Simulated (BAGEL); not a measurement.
**BCl2F (dichlorofluoroborane): levels of theory compared**

Wanted: a comparison of 4 runs (B3LYP/6-31G*, B3LYP/6-311+G**, PBE0/6-311+G**, RI-MP2/6-311+G**) of BCl2F (dichlorofluoroborane). 

The calculation is run with BAGEL 1.2.2.

2 further runs of the same task are left out: 2 set aside as unsound or not needed.

## Step 1: The system as given

BCl2F has 4 atoms, charge 0, and is taken as a singlet. As SMILES, `FB(Cl)Cl`. Geometry: relaxed at PBE0-D4/def2-TZVP.

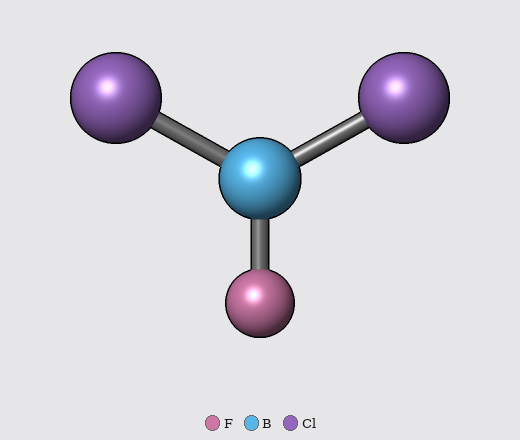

The structure, seen from a chosen angle (fluorine pink, boron blue, chlorine purple).

## Step 2: The energy at B3LYP/6-31G(d) (density fitting with cc-pvqz-jkfit, spherical functions) (run 1)

The input, input.json:

```json
{ "bagel" : [

{
  "title" : "molecule",
  "basis" : "6-31gs.json",
  "df_basis" : "cc-pvqz-jkfit",
  "angstrom" : true,
  "geometry" : [
    { "atom" : "F", "xyz" : [    0.114370,   -1.165320,   -0.781190 ] },
    { "atom" : "B", "xyz" : [    0.007910,   -0.080610,   -0.054040 ] },
    { "atom" : "Cl", "xyz" : [   -1.549540,    0.373780,    0.571420 ] },
    { "atom" : "Cl", "xyz" : [    1.427260,    0.872140,    0.263810 ] }
  ]
},
{
  "title" : "ks",
  "xc_func" : "b3lyp"
},
{
  "title" : "print",
  "file" : "orbitals.molden",
  "orbitals" : true
}

]}
```

The basis set 6-31G* is read from a file made from the Basis Set Exchange's data (not shown).

Command:

```bash
$ BAGEL_NUM_THREADS=1 BAGEL input.json > input.out
```

The program printed:

```text
* using 1 threads per process

  ===============================================================
  ===============================================================

  *** Geometry ***

  { "atom" : "F", "xyz" : [      0.216128,     -2.202136,     -1.476235 ] },
  { "atom" : "B", "xyz" : [      0.014948,     -0.152331,     -0.102121 ] },
  { "atom" : "Cl", "xyz" : [     -2.928206,      0.706342,      1.079827 ] },
  { "atom" : "Cl", "xyz" : [      2.697131,      1.648106,      0.498529 ] },

  Number of auxiliary basis functions:      508

  Since a DF basis is specified, we compute 2- and 3-index integrals:
    o Being stored without compression. Storage requirement is 0.017 GB

  Number of basis functions:       64
  Number of electrons      :       48

    * METHOD: MOLECULE                             0.19

  *** Kohn-Sham DFT ***

    * Removing 6514 points whose weight is below 1.00e-10
    * Grid points: 53110

  === Nuclear Repulsion ===
   181.6690727857

       - DIIS with orbital gradients will be used.

  === KS iteration (b3lyp / 6-31gs.json) ===
      0      -1030.18569072          0.14167873           0.14
      1      -1032.26154275          0.14494500           0.11
      2      -1025.29807983          0.15069790           0.10
      3      -1043.60578381          0.05501725           0.10
      4      -1044.95972986          0.02253554           0.10
      5      -1045.17517535          0.01129493           0.10
      6      -1045.21577054          0.00220466           0.10
      7      -1045.21735820          0.00053134           0.10
      8      -1045.21743276          0.00013310           0.10
      9      -1045.21743820          0.00002251           0.10
     10      -1045.21743841          0.00000330           0.10
     11      -1045.21743842          0.00000161           0.10
     12      -1045.21743842          0.00000042           0.10
     13      -1045.21743842          0.00000014           0.10
     14      -1045.21743842          0.00000004           0.10
     15      -1045.21743842          0.00000001           0.10
    * SCF iteration converged.

    * Permanent dipole moment:
           (   -0.001815,     0.018570,     0.012452) a.u.

    * METHOD: KS                                   1.81

    * METHOD: PRINT                                0.01

  ===============================================================
```

It took 2.2 s on 1 thread of Arm Neoverse V2, shared host; peak memory 0.21 GiB.

## Step 3: The energy at B3LYP/6-311+G(d,p) (density fitting with cc-pvqz-jkfit) (run 2)

The input, input.json:

```json
{ "bagel": [

{
  "title": "molecule",
  "basis": "6-311+gss.json",
  "df_basis": "cc-pvqz-jkfit",
  "angstrom": true,
  "geometry": [
    { "atom": "F", "xyz": [    0.114370,   -1.165320,   -0.781190 ] },
    { "atom": "B", "xyz": [    0.007910,   -0.080610,   -0.054040 ] },
    { "atom": "Cl", "xyz": [   -1.549540,    0.373780,    0.571420 ] },
    { "atom": "Cl", "xyz": [    1.427260,    0.872140,    0.263810 ] }
  ]
},
{
  "title": "ks",
  "xc_func": "b3lyp"
},
{
  "title": "print",
  "file": "orbitals.molden",
  "orbitals": true
}

]}
```

The basis set 6-311+G** is read from a file made from the Basis Set Exchange's data (not shown).

Command:

```bash
$ BAGEL_NUM_THREADS=1 BAGEL input.json > input.out
```

The program printed:

```text
* using 1 threads per process

  ===============================================================
  ===============================================================

  *** Geometry ***

  { "atom" : "F", "xyz" : [      0.216128,     -2.202136,     -1.476235 ] },
  { "atom" : "B", "xyz" : [      0.014948,     -0.152331,     -0.102121 ] },
  { "atom" : "Cl", "xyz" : [     -2.928206,      0.706342,      1.079827 ] },
  { "atom" : "Cl", "xyz" : [      2.697131,      1.648106,      0.498529 ] },

  Number of auxiliary basis functions:      508

  Since a DF basis is specified, we compute 2- and 3-index integrals:
    o Being stored without compression. Storage requirement is 0.044 GB

  Number of basis functions:      104
  Number of electrons      :       48

    * METHOD: MOLECULE                             0.22

  *** Kohn-Sham DFT ***

    * Removing 6514 points whose weight is below 1.00e-10
    * Grid points: 53110

  === Nuclear Repulsion ===
   181.6690727857

       - DIIS with orbital gradients will be used.

  === KS iteration (b3lyp / 6-311+gss.json) ===
      0       -987.25554585          0.26232904           0.23
      1      -1010.51489614          0.24277881           0.22
      2      -1031.67572643          0.16288534           0.22
      3      -1044.35763452          0.05069828           0.22
      4      -1044.71011244          0.03741007           0.22
      5      -1045.28821539          0.00961941           0.22
      6      -1045.31366635          0.00678234           0.22
      7      -1045.32503520          0.00114005           0.22
      8      -1045.32551645          0.00016674           0.22
      9      -1045.32552815          0.00004322           0.22
     10      -1045.32552896          0.00000525           0.22
     11      -1045.32552897          0.00000230           0.22
     12      -1045.32552897          0.00000129           0.22
     13      -1045.32552897          0.00000029           0.22
     14      -1045.32552897          0.00000007           0.22
     15      -1045.32552897          0.00000002           0.22
     16      -1045.32552897          0.00000000           0.22
    * SCF iteration converged.

    * Permanent dipole moment:
           (    0.008985,    -0.091477,    -0.061321) a.u.

    * METHOD: KS                                   3.92

    * METHOD: PRINT                                0.02

  ===============================================================
```

Wall time 4.5 s (1 thread of Arm Neoverse V2, shared host); peak memory 0.3 GiB.

Run 3 isn't shown in full; the table further down has it.

## Step 4: The energy at RI-MP2/6-311+G(d,p) (density fitting with cc-pvqz-jkfit) (run 4)

The input, calc.json:

```json
{ "bagel": [

{
  "title": "molecule",
  "basis": "6-311+gss.json",
  "df_basis": "cc-pvqz-jkfit",
  "angstrom": true,
  "geometry": [
    { "atom": "F", "xyz": [    0.114370,   -1.165320,   -0.781190 ] },
    { "atom": "B", "xyz": [    0.007910,   -0.080610,   -0.054040 ] },
    { "atom": "Cl", "xyz": [   -1.549540,    0.373780,    0.571420 ] },
    { "atom": "Cl", "xyz": [    1.427260,    0.872140,    0.263810 ] }
  ]
},
{
  "title": "hf"
},
{
  "title": "mp2",
  "ncore": 12
}

]}
```

The basis set 6-311+G** is read from a file made from the Basis Set Exchange's data (not shown).

Command:

```bash
$ BAGEL_NUM_THREADS=1 BAGEL calc.json > calc.out
```

The program printed:

```text
* using 1 threads per process

  ===============================================================
  ===============================================================

  *** Geometry ***

  { "atom" : "F", "xyz" : [      0.216128,     -2.202136,     -1.476235 ] },
  { "atom" : "B", "xyz" : [      0.014948,     -0.152331,     -0.102121 ] },
  { "atom" : "Cl", "xyz" : [     -2.928206,      0.706342,      1.079827 ] },
  { "atom" : "Cl", "xyz" : [      2.697131,      1.648106,      0.498529 ] },

  Number of auxiliary basis functions:      508

  Since a DF basis is specified, we compute 2- and 3-index integrals:
    o Being stored without compression. Storage requirement is 0.044 GB

  Number of basis functions:      104
  Number of electrons      :       48

    * METHOD: MOLECULE                             0.22

  *** RHF ***

  === Nuclear Repulsion ===
   181.6690727857

      * DIIS with orbital gradients will be used.

  === RHF iteration (6-311+gss.json) ===
      0      -1043.12075564          0.02349627           0.08
      1      -1043.24637734          0.01632336           0.07
      2      -1043.31904078          0.00135944           0.07
      3      -1043.32013360          0.00040808           0.07
      4      -1043.32023117          0.00008291           0.07
      5      -1043.32023583          0.00002634           0.07
      6      -1043.32023651          0.00000916           0.07
      7      -1043.32023659          0.00000130           0.07
      8      -1043.32023660          0.00000051           0.07
      9      -1043.32023660          0.00000024           0.07
     10      -1043.32023660          0.00000004           0.07
     11      -1043.32023660          0.00000001           0.07
     12      -1043.32023660          0.00000000           0.07
    * SCF iteration converged.

    * Permanent dipole moment:
           (    0.009491,    -0.096688,    -0.064811) a.u.

    * METHOD: HF                                   1.09

  *** RHF ***

  === Nuclear Repulsion ===
   181.6690727857

      * DIIS with orbital gradients will be used.

  === RHF iteration (6-311+gss.json) ===
      0      -1043.32023660          0.00000000           0.07
    * SCF iteration converged.

    * Permanent dipole moment:
           (    0.009491,    -0.096688,    -0.064811) a.u.

  === DF-MP2 calculation ===

    * freezing 12 orbitals
    * 3-index integral transformation done
    * assembly done

      MP2 correlation energy:   -0.5669511305      0.04

      MP2 total energy:       -1043.8871877260

    * METHOD: MP2                                  0.20

  ===============================================================
```

Run time: 1.7 s. Hardware: 1 thread of Arm Neoverse V2, shared host; peak memory 0.14 GiB.

## Step 5: Overview of the runs

```
run                                                                   level  frozen core orbitals   energy (Eh)  dipole moment (D)  HOMO energy (eV)  LUMO energy (eV)  wall time
  1  B3LYP/6-31G* (density fitting with cc-pvqz-jkfit, spherical functions)                     –  -1045.217438               0.06             -9.02             -0.97      2.2 s
  2                    B3LYP/6-311+G** (density fitting with cc-pvqz-jkfit)                     –  -1045.325529               0.28             -9.22             -1.34      4.5 s
  3                     PBE0/6-311+G** (density fitting with cc-pvqz-jkfit)                     –  -1044.861887               0.26             -9.51             -1.11      4.5 s
  4                   RI-MP2/6-311+G** (density fitting with cc-pvqz-jkfit)                    12  -1043.887188                  –                 –                 –      1.7 s
```

## Step 6: Summary of results

| quantity | value |
| --- | --- |
| run 4: total energy | -1043.88719 Eh |
| run 4: correlation energy (12 core orbitals frozen) | -567.0 mEh |

What this shows: Over runs 1, 2, 3 the dipole moment (its size) runs from 0.06 D (B3LYP/6-31G*) to 0.28 D (B3LYP/6-311+G**). The two dipoles point in opposite directions. Over runs 1, 2, 3 the HOMO–LUMO gap runs from 7.88 eV (B3LYP/6-311+G**) to 8.39 eV (PBE0/6-311+G**). Totals of different functionals can't be ranked against each other. All runs together took 13 s, the longest 4.5 s.
